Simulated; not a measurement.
# Nudged elastic band, with input and output: AlSi₃₆H₁₇Cl₃ (part 4 of 4)

The same run, continued: AlSi₃₆H₁₇Cl₃ (slab, 57 atoms in the cell); DFT PBE, scalar-relativistic, plane waves, PAW, PAW set soft_1, spin-polarised; cutoff 420 eV, 1×1×1 k-mesh, Gaussian smearing of 0.02 eV, collinear spins. One setting was made poor on purpose. The input holds or restrains some coordinates. It belongs to a series of runs on one base structure; here: band between the two ends.

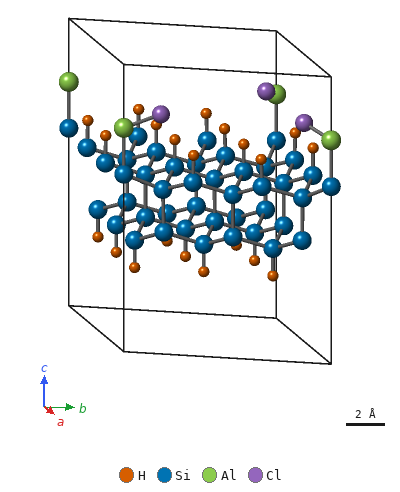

Fig. 1: The input geometry (ball-and-stick view of the cell of the calculation, with the vacuum cut short, seen slightly off an axis). An atom can appear more than once, as a periodic image.

### Notes

Warnings of the run: spin is on but no starting moments are given. A deliberately poor setting: loose force. The k-point mesh may be coarse for a cell of this size, so the results may not be converged. Whether the highest image is a saddle point, and of what order, was not checked.

Cost: the PBE path search behind this (57 atoms in its input) took 2.4 min (wall time) on 4 threads of Arm Neoverse V2, with a peak memory of 5.3 GiB. The host was shared, so the time is rough. The program was a development build.
